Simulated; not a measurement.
# States layer by layer in 1T-MnSTe monolayer

The density of states of 1T-MnSTe monolayer, projected onto the atoms of each layer (PBE-D3(BJ), 18 × 18 k-points in the plane). Symbols along the top name the layers, the dashed line is the Fermi level. The brightest or darkest 1 % of values share one colour.

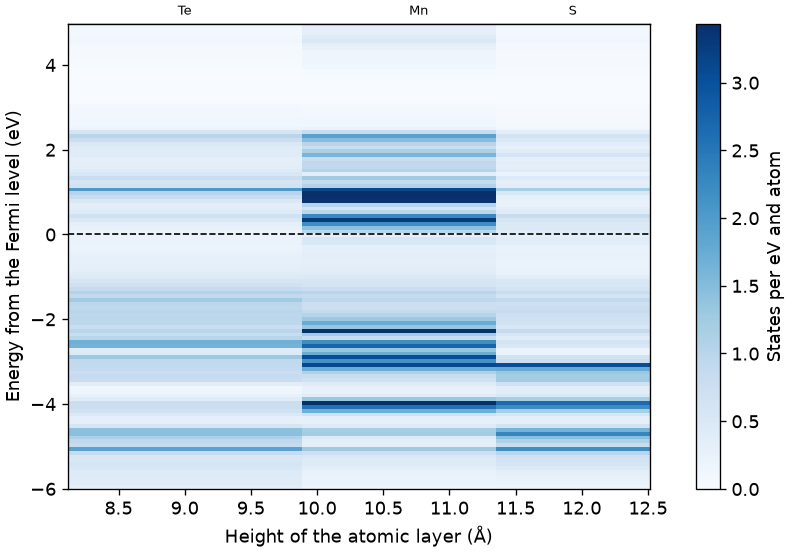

Within 1 eV of the Fermi level the Mn layer at 10.8 Å has the most states, 1.38 per eV and atom, and the S layer at 11.9 Å the fewest, 0.36. Spin–orbit coupling is left out. The sheet is a model: the run doesn't tell whether it can be made.

Unless a measurement is named, the values are calculated.

Run time: 34 s on 2 threads of Arm Neoverse V2, shared host (SCF, bands and DOS, PBE-D3(BJ), spin-polarised, MnTeS, 3 atoms, k-mesh 18×18×1, cutoff 420 eV).
